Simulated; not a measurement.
## Is TaCuSn in the AlB2 type a stable metal?

The plan: relax TaCuSn in the AlB2 type, check its phonons, and, if the lattice is stable, compute its Eliashberg function and ρ(T).

Method: DFT LDA, scalar-relativistic, plane waves, PAW; PAW set soft_1.

The structure was built from a prototype and need not be the compound's stable phase.

### 1. Starting point

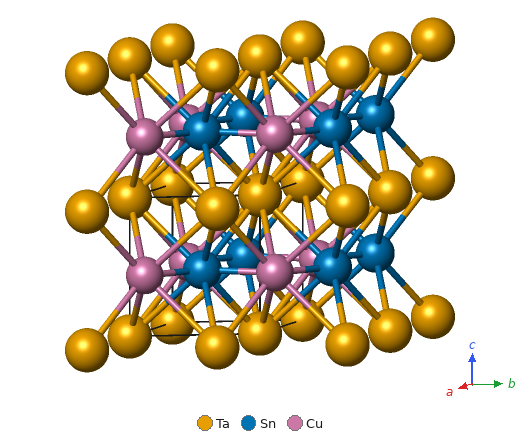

The cell as given, slightly off an axis (tantalum orange, tin blue, copper pink). 2×2×2 cells are drawn. Some periodic images of atoms are drawn too.

### 2. Relaxation

Lattice constant and positions set the bands and the force constants, so the cell is relaxed first.

File input.yaml:

```yaml
crystal:
  lattice:
    - [3.96992, 0.0, 0.0]
    - [-1.98496, 3.43805, 0.0]
    - [0.0, 0.0, 4.16842]
  atoms:
    - { symbol: Ta, position: [0.0, 0.0, 0.0] }
    - { symbol: Sn, position: [0.33333333, 0.66666667, 0.5] }
    - { symbol: Cu, position: [0.66666667, 0.33333333, 0.5] }
kpoints:
  mp_grid: { grid: [9, 9, 8] }
hamiltonian:
  xc: lda
  pseudopotentials: { kind: paw, paw: { folder: soft_1 }, xc_functional: pbe }
scf:
  occupations: { method: gaussian, width: 0.1 }
output:
  forces: true
  stress: true
  eigenvalues: true
relax:
  adjacent_minimum: "off"
  f_tol: 0.005
  max_steps: 80
  cell: { stress_tol: 0.05 }
```

Started as:

```console
> dft run input.yaml --threads 4 --pin off --max-ram 12288MiB --backend cpu --events-out ev --progress --plain --runs-dir out
```

Numbers of over 12 decimals in the logs are rounded to 6 here.

Log:

```text
Engine: dft, aarch64-unknown-linux-gnu
Pseudopotentials: kind: paw
Pseudopotential: Ta, paw, valence charge 13, recommended cutoff 420 eV (normal), soft_1/Ta.paw
Pseudopotential: Sn, paw, valence charge 14, recommended cutoff 420 eV (normal), soft_1/Sn.paw
Pseudopotential: Cu, paw, valence charge 19, recommended cutoff 420 eV (normal), soft_1/Cu.paw
Functional definition: SPW92
  exchange = slater_x
  correlation = pw_c
Crystal: 3 atoms, lattice volume = 56.894 Å³
Basis set: ecut = 420 eV, 1105 PW (Γ)
Bands: 28, of which v1, the nominal top of the filled ones, is band 23 counted from 1 (22 counted from 0)
Symmetry: 12 space group operations
Space group: P-6m2 (ITA 187), of the structure as read, at distance tolerance 3.8e-5 Å
k-points: 60 of 648 (time reversal used)
Non-local potential: Ta, projectors of the file, l = 0: 3, l = 1: 2, l = 2: 2, l = 3: 1
Non-local potential: Sn, projectors of the file, l = 0: 2, l = 1: 2, l = 2: 2, l = 3: 1
Non-local potential: Cu, projectors of the file, l = 0: 3, l = 1: 2, l = 2: 3, l = 3: 1
PAW form: soft (Blöchl's): semilocal exchange-correlation on the pseudo side does not see the compensation charge
PAW frozen core: Ta, regenerated for the run's functional, and the local potential with it (the file was generated under x = pbe(κ = 0.804, μ = 0.219515), c = pbe(β = 0.066725))
PAW frozen core: Sn, regenerated for the run's functional, and the local potential with it (the file was generated under x = pbe(κ = 0.804, μ = 0.219515), c = pbe(β = 0.066725))
PAW frozen core: Cu, regenerated for the run's functional, and the local potential with it (the file was generated under x = pbe(κ = 0.804, μ = 0.219515), c = pbe(β = 0.066725))
PAW one-centre angular grid: Ta, 590 points (default); XC on 64 Gauss nodes
PAW one-centre angular grid: Sn, 590 points (default); XC on 64 Gauss nodes
PAW one-centre angular grid: Cu, 590 points (default); XC on 64 Gauss nodes
Initial density: superposition of atomic densities (chi_scale 0.1, normalization cell, long waves kept (reshape's long-wave potential 0.00 eV rms))
Initial wavefunctions: pseudopotential atomic-orbital guess
Functional: x = slater, c = lda
SCF iter   1: F=—  HF=-22120.728823 eV  |F-HF|=—  |Δ(HF+E_count)|=         —  Δρ=3.73e-1  dr2=6.10e1  ethr=3.10e-3  ⟨swp⟩=5.8  Hψ=6697  notcnv=0
preconditioner: auto → Kerker (q_TF=auto, 2.633 Å⁻¹)  [metal: Δε(μ)=0.054 eV  Ē_g=10.893 eV  σ=0.100 eV  W_gap=0.29  n_scr=20 (ndim 8)  ℏωp=27.0 eV  f_vac=0.000  D(μ)=0.22/eV (n_scr^D=0)]
SCF iter   2: F=—  HF=-22117.824301 eV  |F-HF|=—  |Δ(HF+E_count)|=    2.90e0  Δρ=1.56e-1  dr2=1.25e1  ethr=3.10e-3  ⟨swp⟩=2.0  Hψ=3770  notcnv=0  defer=18
SCF iter   3: F=—  HF=-22116.979802 eV  |F-HF|=—  |Δ(HF+E_count)|=   8.44e-1  Δρ=6.81e-2  dr2=2.89e0  ethr=3.10e-3  ⟨swp⟩=2.0  Hψ=2399  notcnv=0  defer=27
SCF iter   4: F=—  HF=-22116.732320 eV  |F-HF|=—  |Δ(HF+E_count)|=   2.47e-1  Δρ=2.66e-2  dr2=5.26e-1  ethr=3.10e-3  ⟨swp⟩=2.0  Hψ=2185  notcnv=0  defer=30
SCF iter   5: F=—  HF=-22116.659633 eV  |F-HF|=—  |Δ(HF+E_count)|=   7.27e-2  Δρ=8.52e-3  dr2=4.05e-2  ethr=1.14e-3  ⟨swp⟩=2.0  Hψ=2335  notcnv=0  defer=37
SCF iter   6: F=—  HF=-22116.656662 eV  |F-HF|=—  |Δ(HF+E_count)|=   2.97e-3  Δρ=2.66e-3  dr2=4.12e-3  ethr=8.80e-5  ⟨swp⟩=1.3  Hψ=1801  notcnv=0  defer=37
SCF iter   7: F=—  HF=-22116.656145 eV  |F-HF|=—  |Δ(HF+E_count)|=   5.17e-4  Δρ=1.08e-3  dr2=4.79e-4  ethr=8.96e-6  ⟨swp⟩=2.0  Hψ=2239  notcnv=0  defer=37
SCF iter   8: F=—  HF=-22116.656113 eV  |F-HF|=—  |Δ(HF+E_count)|=   3.19e-5  Δρ=5.49e-4  dr2=1.26e-4  ethr=1.04e-6  ⟨swp⟩=1.0  Hψ=1640  notcnv=0  defer=37
SCF iter   9: F=—  HF=-22116.656100 eV  |F-HF|=—  |Δ(HF+E_count)|=   1.28e-5  Δρ=1.93e-4  dr2=1.86e-5  ethr=2.75e-7  ⟨swp⟩=1.0  Hψ=1640  notcnv=0  defer=37
SCF iter  10: F=—  HF=-22116.656090 eV  |F-HF|=—  |Δ(HF+E_count)|=   9.98e-6  Δρ=1.50e-5  dr2=1.69e-7  ethr=4.05e-8  ⟨swp⟩=2.0  Hψ=1947  notcnv=0  defer=37
SCF iter  11: F=-22116.656090 eV  HF=-22116.656090 eV  |F-HF|=1.29e-8  |Δ(HF+E_count)|=   4.47e-9  Δρ=3.14e-6  dr2=1.09e-8  ethr=2.17e-10  ⟨swp⟩=8.8  Hψ=6357  notcnv=0
SCF 1 converged in 11 iterations: F = -22116.656090 eV  dr2 = 1.09e-8
  greatest PAW one-centre occupation: 1.000 electrons in one spin orbital (limit 2), on the Cu atom at site 2 (counted from 0), in its partial waves of l = 0
relax step   1: F+E_penalty+E_count = -22116.65608984 eV  Δ(F+E_penalty+E_count) = +0.000e0 eV  max|allowed force component| = 1.727e-16 eV/Å  Δτ_max = 0.0000 Å  P = -7.932 GPa  Ω = 56.894 Å³  (11 SCF iters, dr2 threshold 1.00e-7 eV, accepted)
Crystal: 3 atoms, lattice volume = 54.489 Å³
Basis set: ecut = 420 eV, 1081 PW (Γ)
Initial density: handed on by an earlier stage of this run
Initial wavefunctions: those handed on with the density
iter 1 solved again at ethr=2.20e-4 eV; its pass at ethr=3.10e-3 eV (dr2=1.01e-1 eV) is discarded
SCF iter   1: F=—  HF=-22117.113416 eV  |F-HF|=—  |Δ(HF+E_count)|=         —  Δρ=1.41e-2  dr2=1.02e-1  ethr=2.20e-4  ⟨swp⟩=1.0  Hψ=8228  notcnv=0
preconditioner: auto → Kerker (q_TF=auto, 2.652 Å⁻¹)  [metal: Δε(μ)=0.006 eV  Ē_g=12.036 eV  σ=0.100 eV  W_gap=0.04  n_scr=20 (ndim 8)  ℏωp=27.6 eV  f_vac=0.000  D(μ)=0.86/eV (n_scr^D=2)]
SCF iter   2: F=—  HF=-22117.101148 eV  |F-HF|=—  |Δ(HF+E_count)|=   1.23e-2  Δρ=3.07e-3  dr2=1.06e-2  ethr=2.20e-4  ⟨swp⟩=2.0  Hψ=1952  notcnv=0
SCF iter   3: F=—  HF=-22117.098279 eV  |F-HF|=—  |Δ(HF+E_count)|=   2.87e-3  Δρ=2.48e-3  dr2=5.49e-3  ethr=2.31e-5  ⟨swp⟩=2.0  Hψ=2074  notcnv=0
SCF iter   4: F=—  HF=-22117.097504 eV  |F-HF|=—  |Δ(HF+E_count)|=   7.76e-4  Δρ=7.63e-4  dr2=3.23e-4  ethr=1.19e-5  ⟨swp⟩=2.0  Hψ=2045  notcnv=0
SCF iter   5: F=—  HF=-22117.097545 eV  |F-HF|=—  |Δ(HF+E_count)|=   4.11e-5  Δρ=1.83e-4  dr2=2.17e-5  ethr=7.02e-7  ⟨swp⟩=2.0  Hψ=2276  notcnv=0
SCF iter   6: F=—  HF=-22117.097539 eV  |F-HF|=—  |Δ(HF+E_count)|=   5.78e-6  Δρ=5.90e-5  dr2=3.21e-6  ethr=4.72e-8  ⟨swp⟩=2.0  Hψ=2271  notcnv=0
SCF iter   7: F=—  HF=-22117.097539 eV  |F-HF|=—  |Δ(HF+E_count)|=   3.16e-7  Δρ=2.05e-5  dr2=3.83e-7  ethr=6.97e-9  ⟨swp⟩=2.5  Hψ=2752  notcnv=0
SCF iter   8: F=-22117.097539 eV  HF=-22117.097539 eV  |F-HF|=2.48e-8  |Δ(HF+E_count)|=   1.25e-7  Δρ=8.95e-6  dr2=4.91e-8  ethr=6.52e-10  ⟨swp⟩=4.8  Hψ=5591  notcnv=0
SCF 2 converged in 8 iterations: F = -22117.097539 eV  dr2 = 4.91e-8
[...]
relax step   6: F+E_penalty+E_count = -22117.97203413 eV  Δ(F+E_penalty+E_count) = -1.036e-1 eV  max|allowed force component| = 1.912e-16 eV/Å  Δτ_max = 0.0000 Å  P = +0.426 GPa  Ω = 49.211 Å³  energy of the carried Pulay correction = +1.567e-3 eV  (8 SCF iters, dr2 threshold 3.00e-7 eV, accepted)
relax step   7: F+E_penalty+E_count = -22118.11839092 eV  Δ(F+E_penalty+E_count) = -1.464e-1 eV  max|allowed force component| = 1.665e-16 eV/Å  Δτ_max = 0.0000 Å  P = +1.984 GPa  Ω = 48.296 Å³  energy of the carried Pulay correction = +1.750e-3 eV  (7 SCF iters, dr2 threshold 3.00e-7 eV, accepted)
relax step   8: F+E_penalty+E_count = -22118.03386147 eV  Δ(F+E_penalty+E_count) = +8.453e-2 eV  max|allowed force component| = 1.049e-16 eV/Å  Δτ_max = 0.0000 Å  P = -1.594 GPa  Ω = 49.386 Å³  energy of the carried Pulay correction = +1.427e-3 eV  (6 SCF iters, dr2 threshold 3.00e-7 eV, rejected (line search))
relax step   9: F+E_penalty+E_count = -22118.13706856 eV  Δ(F+E_penalty+E_count) = -1.868e-2 eV  max|allowed force component| = 6.168e-17 eV/Å  Δτ_max = 0.0000 Å  P = -2.443 GPa  Ω = 49.485 Å³  energy of the carried Pulay correction = +1.442e-3 eV  (11 SCF iters, accepted)
relax step  10: F+E_penalty+E_count = -22118.14417156 eV  Δ(F+E_penalty+E_count) = -7.103e-3 eV  max|allowed force component| = 5.860e-17 eV/Å  Δτ_max = 0.0000 Å  P = +0.074 GPa  Ω = 48.740 Å³  energy of the carried Pulay correction = +1.621e-3 eV  (6 SCF iters, dr2 threshold 3.00e-7 eV, accepted)
relax step  11: F+E_penalty+E_count = -22118.14422202 eV  Δ(F+E_penalty+E_count) = -5.046e-5 eV  max|allowed force component| = 1.172e-16 eV/Å  Δτ_max = 0.0000 Å  P = +0.002 GPa  Ω = 48.762 Å³  energy of the carried Pulay correction = +1.616e-3 eV  (6 SCF iters, dr2 threshold 1.86e-7 eV, accepted)
relax step  12: F+E_penalty+E_count = -22118.14815244 eV  Δ(F+E_penalty+E_count) = -3.930e-3 eV  max|allowed force component| = 9.869e-17 eV/Å  Δτ_max = 0.0000 Å  P = +0.169 GPa  Ω = 48.762 Å³  stress off target by 2.63e-1 GPa  SCF on the basis re-selected at this cell (its energy is not comparable with the rows above)  (6 SCF iters)
relax step  13: F+E_penalty+E_count = -22118.14821195 eV  Δ(F+E_penalty+E_count) = -5.951e-5 eV  max|allowed force component| = 5.243e-17 eV/Å  Δτ_max = 0.0000 Å  P = +0.008 GPa  Ω = 48.807 Å³  energy of the carried Pulay correction = -1.130e-5 eV  (6 SCF iters, dr2 threshold 1.73e-7 eV, accepted)
iter 1 solved again at ethr=3.98e-8 eV; its pass at ethr=3.10e-3 eV (dr2=1.83e-5 eV) is discarded
SCF iter   1: F=—  HF=-22118.148226 eV  |F-HF|=—  |Δ(HF+E_count)|=         —  Δρ=1.90e-6  dr2=3.35e-10  ethr=3.98e-8  ⟨swp⟩=4.0  Hψ=11513  notcnv=0
eigensolver tolerance schedule: the retry pair's looser diagonalisation over-reported the residual by 54728.50 of it (diagonalisation noise at 2.37 of the residual, at the tolerance the schedule requests for it); recorded, not acted on — ethr = c·dr2/N_el stays at c = 1.0e-1
preconditioner: auto → none  [metal: Δε(μ)=0.023 eV  Ē_g=12.732 eV  σ=0.100 eV  W_gap=0.13  n_scr=8 (ndim 8)  ℏωp=29.1 eV  f_vac=0.000  D(μ)=1.85/eV (n_scr^D=8)]
SCF iter   2: F=—  HF=-22118.148223 eV  |F-HF|=—  |Δ(HF+E_count)|=   3.32e-6  Δρ=9.50e-7  dr2=1.29e-10  ethr=1.00e-12  ⟨swp⟩=3.6  Hψ=4402  notcnv=0
iter 3 did not close the SCF: its close was put off for the readings that it lacked (scf_convergence_deferred on its scf_iter line)
SCF iter   3: F=-22118.148223 eV  HF=-22118.148223 eV  |F-HF|=1.09e-11  |Δ(HF+E_count)|=  1.82e-11  Δρ=4.94e-7  dr2=2.06e-11  ethr=1.00e-12  ⟨swp⟩=1.0  Hψ=1680  notcnv=0
iter 4 did not close the SCF: its close was put off for the readings that it lacked (scf_convergence_deferred on its scf_iter line)
SCF iter   4: F=-22118.148223 eV  HF=-22118.148223 eV  |F-HF|=1.46e-11  |Δ(HF+E_count)|=  1.09e-11  Δρ=1.75e-7  dr2=7.92e-12  ethr=1.00e-12  ⟨swp⟩=1.0  Hψ=1680  notcnv=0
iter 5 did not close the SCF: its close was put off for the readings that it lacked (scf_convergence_deferred on its scf_iter line)
SCF iter   5: F=-22118.148223 eV  HF=-22118.148223 eV  |F-HF|=0.00e0  |Δ(HF+E_count)|=  3.64e-12  Δρ=4.49e-8  dr2=8.53e-13  ethr=1.00e-12  ⟨swp⟩=1.0  Hψ=1680  notcnv=0
iter 6 did not close the SCF: its close was put off for the readings that it lacked (scf_convergence_deferred on its scf_iter line)
SCF iter   6: F=-22118.148223 eV  HF=-22118.148223 eV  |F-HF|=3.64e-12  |Δ(HF+E_count)|=    0.00e0  Δρ=9.90e-9  dr2=3.84e-14  ethr=1.00e-12  ⟨swp⟩=1.0  Hψ=1680  notcnv=0
SCF iter   7: F=-22118.148223 eV  HF=-22118.148223 eV  |F-HF|=7.28e-12  |Δ(HF+E_count)|=  3.64e-12  Δρ=4.92e-9  dr2=1.07e-14  ethr=1.00e-12  ⟨swp⟩=3.1  Hψ=5546  notcnv=0
SCF 14 converged in 7 iterations: F = -22118.148223 eV  dr2 = 1.07e-14
relax step  14: F+E_penalty+E_count = -22118.14822253 eV  Δ(F+E_penalty+E_count) = -1.059e-5 eV  max|allowed force component| = 6.168e-17 eV/Å  Δτ_max = 0.0000 Å  P = +0.008 GPa  Ω = 48.807 Å³  stress off target by 1.13e-2 GPa  SCF on the basis re-selected at this cell (its energy is not comparable with the rows above)  (7 SCF iters)
basis re-selected at this cell: Δ(F+E_penalty+E_count) = -1.059e-5 eV, ΔP = +0.000 GPa vs the last step (what re-selecting the basis moved, of the pressure what is left beyond the Pulay correction that the steps carried, after the strain that the cell walked since its last selection, with what the two solves' SCF thresholds leave and, on support functions, any second-order correction that the steps lacked; it is no m [...]
SCF converged after 7 iterations
Free energy (F): -22118.148223 eV
Harris-Foulkes:  -22118.148223 eV  (|F-HF|=7.28e-12)
Internal energy: -22118.138976 eV  (E = F + TS)
E sigma→0 (E₀):  -22118.143599 eV
Entropy (-TS):   -0.009247 eV (-3.082 meV/atom)
Fermi energy:    17.621171 eV
--- Per-component energies (eV) ---
  E_band       = -479.337225
  E_kinetic    = 831.407662
  E_local      = -6438.296532  (includes V_loc(G=0)·N_el)
  E_nonlocal   = 1036.028690
  E_hartree    = 2837.427077
  E_xc         = -514.798303
  E_vxc        = -407.779143  (∫ρ·V_xc dr)
  E_paw        = -14028.976147  (= ΣΔE_a)
  E_vpaw       = -1175.553310  (= ΣTr[D̂ρ^β])
  E_aug_tail   = 0.001244  (compensation charges beyond the density's cutoff)
  E_ewald      = -5842.066215
  E_core_change = 1.133549  (= ΣΔE_core)
  E_smearing   = -0.009247  (= −TS)
  E_closure    = 0.000000  (closes the sum)
  Σ components = -22118.148223   (vs F -22118.148223, Δ=0.00e0)
--- Forces (eV/Å), atoms counted from 1 ---
  atom   1  Ta    -0.00000000    -0.00000000     0.00000000
  atom   2  Sn     0.00000000    -0.00000000     0.00000000
  atom   3  Cu     0.00000000     0.00000000     0.00000000
  max |Σ_I F_I| component: 7.40e-17 eV/Å
--- Stress (GPa, compression-positive) ---
        0.011302      -0.000000       0.000000
       -0.000000       0.011302       0.000000
        0.000000       0.000000       0.002640
  P = ⅓ Tr σ = 0.0084 GPa (0.084 kbar)
--- Band table (eV; the first three rows and the last of 60) ---
  k-point 0: bands = [... 19 lower, 14.6489, 14.6489, 15.0909, 18.0219, 20.0928, 20.0928, 20.2285, 20.2285, ... 1 higher]
  k-point 1: bands = [... 19 lower, 14.9935, 14.9935, 15.5828, 18.1648, 18.5783, 18.5783, 21.1393, 21.8701, ... 1 higher]
  k-point 2: bands = [... 19 lower, 15.7770, 15.7770, 16.1427, 17.3531, 17.3531, 18.4637, 19.5674, 22.4554, ... 1 higher]
  k-point 59: bands = [... 19 lower, 14.4156, 15.1732, 15.6264, 15.9792, 18.1803, 19.7600, 19.7736, 20.1468, ... 1 higher]
--- Relaxed structure (12 steps of the walk, 11 accepted, 2 SCFs on fresh bases) ---
  F+E_penalty+E_count = -22118.14822253 eV   max|allowed force component| = 6.168e-17 eV/Å   (the final SCF, on the basis selected at the relaxed cell)
  cell:  # Å, volume = 48.8074 Å³
    - [4.389387, 0, 0.0]
    - [-2.194694, 3.801321, 0.0]
    - [0.0, 0.0, 2.925144]
  atoms:
    - { symbol: Ta, position: [0, 0, 0.0] }
    - { symbol: Sn, position: [0.333333, 0.666667, 0.500000] }
    - { symbol: Cu, position: [0.666667, 0.333333, 0.500000] }
```

Elapsed: 45 s, on 4 threads of Arm Neoverse V1, shared host; peak memory 0.47 GiB.

Step by step:

| step | energy less that of the first step (eV) | largest force component (eV/Å) | pressure (GPa) | volume (Å³) |
| --- | --- | --- | --- | --- |
| 1 | 0.0000 | 0.0000 | -7.93 | 56.89 |
| 2 | -0.4414 | 0.0000 | -5.36 | 54.49 |
| 3 | -0.8018 | 0.0000 | -3.00 | 52.50 |
| 4 | -1.0604 | 0.0000 | -0.63 | 50.80 |
| 5 | -1.2124 | 0.0000 | 0.87 | 49.59 |
| 6 | -1.3159 | 0.0000 | 0.43 | 49.21 |
| 7 | -1.4623 | 0.0000 | 1.98 | 48.30 |
| 8 | -1.3778 | 0.0000 | -1.59 | 49.39 |
| 9 | -1.4810 | 0.0000 | -2.44 | 49.49 |
| 10 | -1.4881 | 0.0000 | 0.07 | 48.74 |
| 11 | -1.4881 | 0.0000 | 0.00 | 48.76 |
| 12* | -1.4921 | 0.0000 | 0.17 | 48.76 |
| 13 | -1.4921 | 0.0000 | 0.01 | 48.81 |
| 14* | -1.4921 | 0.0000 | 0.01 | 48.81 |

Relaxation steps marked * repeat the geometry before them on a plane-wave basis chosen anew for their cell, so energy and pressure can jump there. Relaxation step 8 was tried and not accepted.

The run keeps the 12 symmetry operations that it works with, so distortions that break them were not tested.

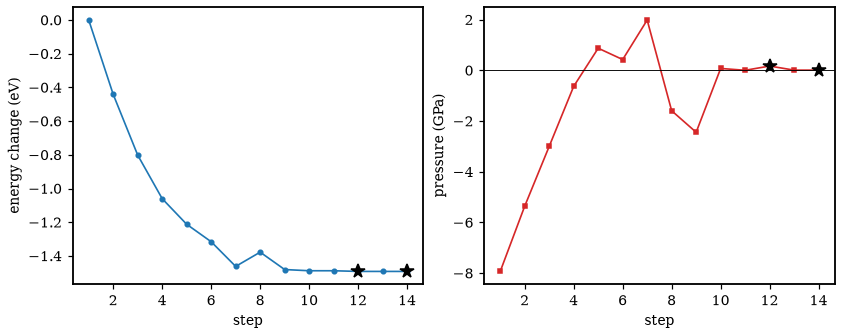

Energy and pressure along the relaxation. Stars mark steps on a basis chosen anew.

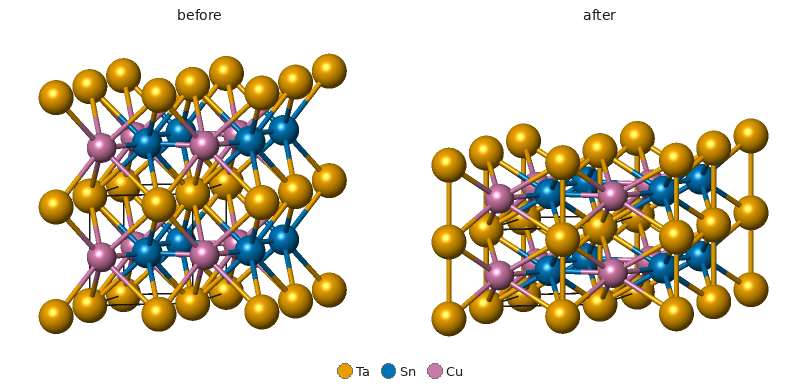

Before and after, at one scale.

```csv
cell as run,before,after,change
a (Å),3.970,4.389,+10.6 %
b (Å),3.970,4.389,+10.6 %
c (Å),4.168,2.925,-29.8 %
volume (Å³/atom),18.96,16.27,-14.2 %
```

The relaxed structure:

```cif
data_structure
_symmetry_space_group_name_H-M 'P 1'
_symmetry_Int_Tables_number 1
_cell_length_a 4.3894
_cell_length_b 4.3894
_cell_length_c 2.9251
_cell_angle_alpha 90.000
_cell_angle_beta 90.000
_cell_angle_gamma 120.000
_cell_volume 48.81
loop_
_atom_site_label
_atom_site_type_symbol
_atom_site_fract_x
_atom_site_fract_y
_atom_site_fract_z
_atom_site_occupancy
Ta1 Ta 0.00000 0.00000 0.00000 1
Sn2 Sn 0.33333 0.66667 0.50000 1
Cu3 Cu 0.66667 0.33333 0.50000 1
```

Numbers from this step:

```
pressure          : 0.008414 GPa
volume per atom   : 16.27 Å³/atom
metallic on mesh  : yes
gap on the k-mesh : 0 eV
```

The largest force is now zero by symmetry and the largest stress component 0.011 GPa.

### 3. Relaxing cell and atoms

The relaxation is repeated from the new cell as a check.

input.yaml, the sections that differ from step 2:

```yaml
crystal:
  lattice:
    - [4.3893873078, 0.0, 0.0]
    - [-2.1946936539, 3.8013209156, 0.0]
    - [0.0, 0.0, 2.9251443384]
  atoms:
    - { symbol: Ta, position: [0.0, 0.0, 0.0] }
    - { symbol: Sn, position: [0.3333333333, 0.6666666667, 0.5] }
    - { symbol: Cu, position: [0.6666666667, 0.3333333333, 0.5] }
kpoints:
  mp_grid: { grid: [9, 9, 10] }
# hamiltonian, scf, output, relax: as in step 2
```

Log:

```text
[the first part of the log is left out]
  E_paw        = -14028.963994  (= ΣΔE_a)
  E_vpaw       = -1175.541184  (= ΣTr[D̂ρ^β])
  E_aug_tail   = 0.001223  (compensation charges beyond the density's cutoff)
  E_ewald      = -5841.348490
  E_core_change = 1.133549  (= ΣΔE_core)
  E_smearing   = -0.008273  (= −TS)
  E_closure    = 0.000000  (closes the sum)
  Σ components = -22118.146723   (vs F -22118.146723, Δ=0.00e0)
[...]
--- Stress (GPa, compression-positive) ---
        0.001915       0.000000       0.000000
        0.000000       0.001915       0.000000
        0.000000       0.000000      -0.002192
  P = ⅓ Tr σ = 0.0005 GPa (0.005 kbar)
--- Band table (eV; the first three rows and the last of 72) ---
[...]
--- Relaxed structure (4 steps of the walk, 4 accepted, 1 SCFs on fresh bases) ---
[...]
cell:  # Å, volume = 48.8031 Å³
    - [4.383104, 0.0, 0.0]
    - [-2.191552, 3.795880, 0.0]
    - [0.0, 0.0, 2.933279]
  atoms:
    - { symbol: Ta, position: [0, 0, 0.0] }
    - { symbol: Sn, position: [0.333333, 0.666667, 0.500000] }
    - { symbol: Cu, position: [0.666667, 0.333333, 0.500000] }
```

Elapsed: 17 s, on 4 threads; peak memory 0.46 GiB; 66 s of CPU time.

The steps of the relaxation:

| step | energy less that of the first step (eV) | largest force component (eV/Å) | pressure (GPa) | volume (Å³) |
| --- | --- | --- | --- | --- |
| 1 | 0.0000 | 0.0000 | -0.02 | 48.81 |
| 2 | -0.0001 | 0.0000 | -0.36 | 48.91 |
| 3 | -0.0003 | 0.0000 | 0.23 | 48.74 |
| 4 | -0.0003 | 0.0000 | 0.00 | 48.80 |
| 5 | -0.0003 | 0.0000 | 0.00 | 48.80 |

The log counts 1 steps on a newly chosen plane-wave basis, not all of them marked here; energy and pressure can jump at such steps.

```csv
"conventional cell, symmetrised",before,after,change
a (Å),4.389,4.383,-0.1 %
b (Å),4.389,4.383,-0.1 %
c (Å),2.925,2.933,+0.3 %
volume (Å³/atom),16.27,16.27,-0.0 %
```

Final coordinates:

```xyz
3
Lattice="4.3831 0.0000 0.0000 -2.1916 3.7959 0.0000 0.0000 0.0000 2.9333" Properties=species:S:1:pos:R:3 pbc="T T T"
Ta    0.0000    0.0000    0.0000
Sn    0.0000    2.5306    1.4666
Cu    2.1916    1.2653    1.4666
```

Numbers from this step:

* pressure: 5.46e-4 GPa

The largest force is now zero by symmetry and the largest stress component 0.0022 GPa.

[end of part 1 of 3]

[Logs are printed without paths, hosts, clocks, repeated set-up lines and the standing remarks that a program may print on its own settings, such as how far it seeks lower states.]

[Hosts, paths, dates, database ids (printed as entryN), source tags and the programs' standing remarks are cut or masked in the printed files.]
